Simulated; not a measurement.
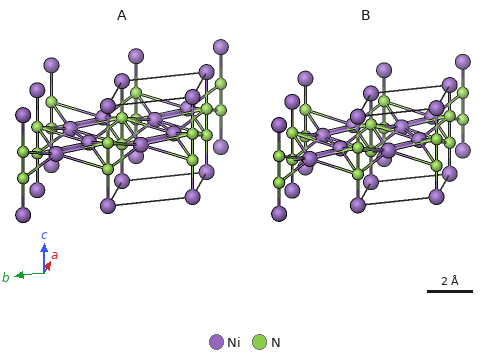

Two geometries of crystalline Ni$_{3}$N$_{2}$ (a generated structure, set up in P6/mmm) (coarse preliminary run), drawn at one scale. One is the start of a relaxation, the other its converged end. Style: ball-and-stick. Shown: the cell of the calculation, repeated 2 × 2 × 1 with one cell outlined, from a free direction.

Method: DFT PBE, scalar-relativistic, plane waves, PAW. Set-up: plane-wave cutoff 420 eV; k-point mesh 6 × 6 × 4; occupations gaussian; smearing width 0.1 eV; collinear spin; cell and atoms relaxed; force threshold 0.04 eV/Å; at most 70 steps.

> Which one is relaxed?

Structure A is the relaxed one. The largest moves relative to the cell, 0.084 Å, are those of N atoms. Ni stays in place. The drawn cell changes as follows: a = b 3.780 → 4.067 Å (+7.6 %), c 4.143 → 4.663 Å (+12.6 %); the volume changes by +30.3 %. Among the contacts that change: N–Ni 1.450 → 1.715 Å, Ni–Ni 2.182 → 2.348 Å, N–Ni 2.269 → 2.428 Å, N–N 1.244 → 1.233 Å. The space group stays P6/mmm (No. 191). After 7 accepted moves (9 points after the start) the energy has fallen by 3.674 eV per cell of the calculation. The largest force component goes from 12 to 0.0044 eV/Å. The pressure goes from 68.08 to 0.00 GPa. The SCF was repeated twice at an unchanged geometry on a basis and grid sized afresh for the cell, which shifted the energy by 0.118 eV per cell of the calculation at most. The program noted that the starting moments weren't kept. Cost: 45 s on 1 thread of Intel(R) Xeon(R) 6975P-C (Granite Rapids) (shared host), peak memory 0.46 GiB.

Limits of the set-up: the k-point mesh may be coarse for a cell with partly filled bands.
